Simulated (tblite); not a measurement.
Si2NH6 (charge −1): energy and gradient calculation

Si2NH6, charge −1, multiplicity 3, computed with IPEA1-xTB, U-SCC (tblite 0.8.0).

The geometry is that of the parent species in another charge or spin state. The geometry comes from this level: GFN2-xTB.

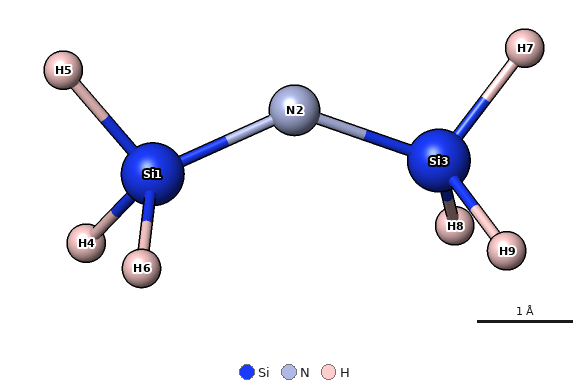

Figure 1. The structure as given in the input (ball-and-stick view, seen at a tilt; atoms are numbered from 1 in the order of the input).

Results in brief:

- outcome: converged
- total energy: −11.149764 hartree
- largest force: 3.020 eV/Å
- hardware: 1 thread of Intel Xeon @ 2.70GHz, 189 GiB of memory available, shared host
- peak memory: 0.067 GiB

Input (job.py):
```python
import json
import numpy as np
from ase import Atoms
from tblite.ase import TBLite
from ase.units import kcal, mol as mol_
from ase.units import Debye

atoms = Atoms(
    symbols=["Si", "N", "Si", "H", "H", "H", "H", "H", "H"],
    positions=[
        [-0.698360, 1.051130, -0.905720],
        [0.561900, 0.137260, -0.312440],
        [0.788820, -1.029780, 0.854400],
        [-1.847020, 0.341040, -1.563290],
        [-0.166370, 1.952870, -1.968090],
        [-1.418720, 1.972850, 0.037610],
        [2.232040, -1.405700, 0.869370],
        [0.066700, -2.338580, 0.704540],
        [0.481000, -0.681090, 2.283590],
    ],
)
start = atoms.get_positions()

atoms.calc = TBLite(
    method="IPEA1-xTB",
    charge=-1,
    multiplicity=3,
    accuracy=0.1,
    spin_polarization=1.0,
)
print(f"Energy: {atoms.get_potential_energy() / (kcal / mol_):.6f} kcal/mol")
print(f"Dipole: {np.linalg.norm(atoms.get_dipole_moment()) / Debye:.4f} D")
print("Charges:", np.round(atoms.get_charges(), 4))
print("Forces (eV/angstrom):")
for a, F in zip(atoms, atoms.get_forces()):
    print(f"{a.symbol:<2} {F[0]:11.6f} {F[1]:11.6f} {F[2]:11.6f}")
json.dump(dict(energy=atoms.get_potential_energy(), forces=atoms.get_forces().tolist(), dipole=atoms.get_dipole_moment().tolist(), charges=atoms.get_charges().tolist(),
               symbols=atoms.get_chemical_symbols(), start=start.tolist(), final=atoms.positions.tolist()), open("results.json", "w"))
```

Command:
```bash
python job.py
```

Output:
```
------------------------------------------------------------
  cycle        total energy    energy error   density error
------------------------------------------------------------
      1     -10.90609699702  -1.1014069E+01   3.5721314E-01
      2     -10.79840924047   1.0768776E-01   2.5573641E-01
      3     -10.90449623965  -1.0608700E-01   2.0697213E-01
      4     -11.14939023653  -2.4489400E-01   1.9051463E-02
      5     -11.14917226098   2.1797555E-04   1.9447603E-02
      6     -11.14956782552  -3.9556453E-04   6.5928268E-03
      7     -11.14975598472  -1.8815920E-04   1.7574410E-03
      8     -11.14975777518  -1.7904635E-06   1.1267984E-03
      9     -11.14976313108  -5.3558964E-06   5.0596841E-04
     10     -11.14976410792  -9.7683956E-07   2.8087018E-04
     11     -11.14976417273  -6.4815096E-08   1.7987503E-04
     12     -11.14976419647  -2.3735364E-08   6.4545122E-05
     13     -11.14976419760  -1.1358789E-09   3.4782286E-05
     14     -11.14976420573  -8.1276728E-09   1.0637793E-05
     15     -11.14976420602  -2.8809488E-10   5.6499877E-06
     16     -11.14976420604  -1.9237945E-11   3.5177614E-06
     17     -11.14976420606  -2.3760549E-11   9.8697585E-07
------------------------------------------------------------

 total:                                   0.044 sec
Energy: -6996.582671 kcal/mol
Dipole: 1.4542 D
Charges: [-0.0111 -0.2736 -0.0111 -0.1126 -0.1246 -0.115  -0.1246 -0.1125 -0.115 ]
Forces (eV/angstrom):
Si   -1.963406    1.860679   -1.332295
N    -0.032907   -0.032129   -0.015973
Si    0.853063   -2.087560    2.009302
H     1.200879    0.911335    0.541020
H    -0.851140   -0.681261    0.916442
H     0.738855   -0.827115   -1.173049
H    -1.393033    0.081805    0.273502
H     0.944523    1.277956    0.233221
H     0.503166   -0.503709   -1.452170
```

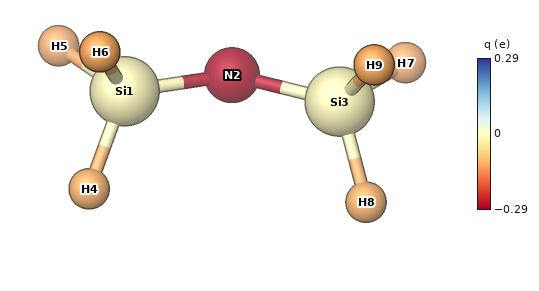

Figure 2. Mulliken charges, as the colour of each atom (ball-and-stick view, seen at a tilt; atoms are numbered from 1 in the order of the input). By element: Si −0.01, N −0.27 and H −0.12 to −0.11 e.

Time and hardware: the tblite run behind this (9 atoms in its input) took 0.37 s of wall time on one thread of Intel Xeon at 2.7 GHz. The machine was shared with other jobs.
